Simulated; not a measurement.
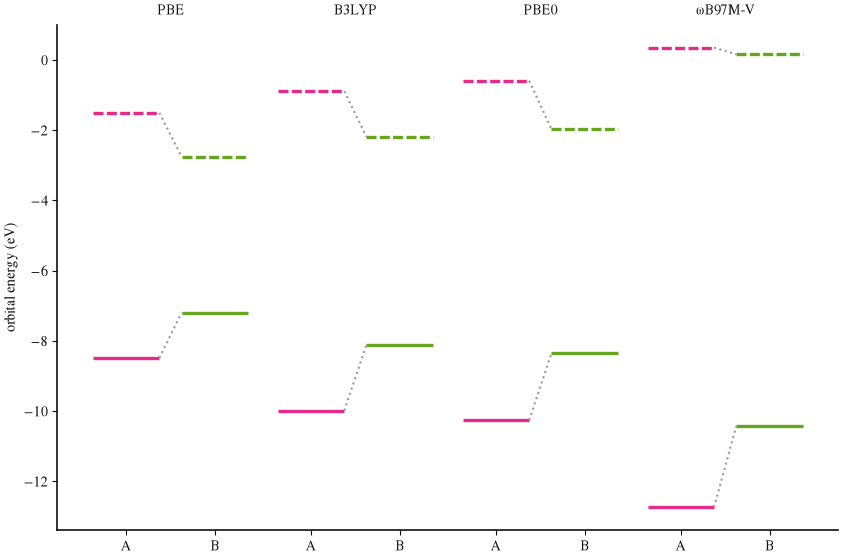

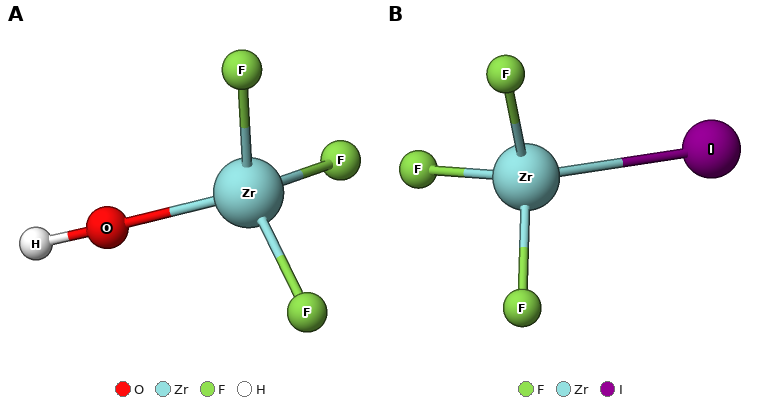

One change: A, ZrHOF₃ (SMILES [OH][Zr]([F])([F])[F]), becomes B, ZrIF₃ (SMILES [F][Zr]([F])([F])[I]). OH on Zr is replaced by I. HOMO (solid) and LUMO (dashed) computed in def2-TZVPP at PBE0-D4/def2-TZVP geometries, both minima by their frequencies, gas phase. Empty levels above zero depend strongly on the basis.

> What does the change do to HOMO and LUMO?

PBE: the HOMO rises by 1.29 eV, the LUMO falls by 1.25 eV, and the separation goes from 6.98 to 4.44 eV. B3LYP: the HOMO rises by 1.88 eV, the LUMO falls by 1.30 eV, and the separation goes from 9.09 to 5.92 eV. PBE0: the HOMO rises by 1.90 eV, the LUMO falls by 1.37 eV, and the separation goes from 9.66 to 6.39 eV. ωB97M-V: the HOMO rises by 2.31 eV, the LUMO falls by 0.20 eV, and the separation goes from 13.09 to 10.58 eV.

> Do the functionals agree on the effect?

They agree on the direction for both levels; the HOMO shift lies between 1.29 and 2.31 eV and the LUMO shift between −1.37 and −0.20 eV, while the separations themselves differ by up to 6.1 eV between functionals.

Note: core potentials past krypton; spin-orbit coupling is left out, and with I it can shift these values.
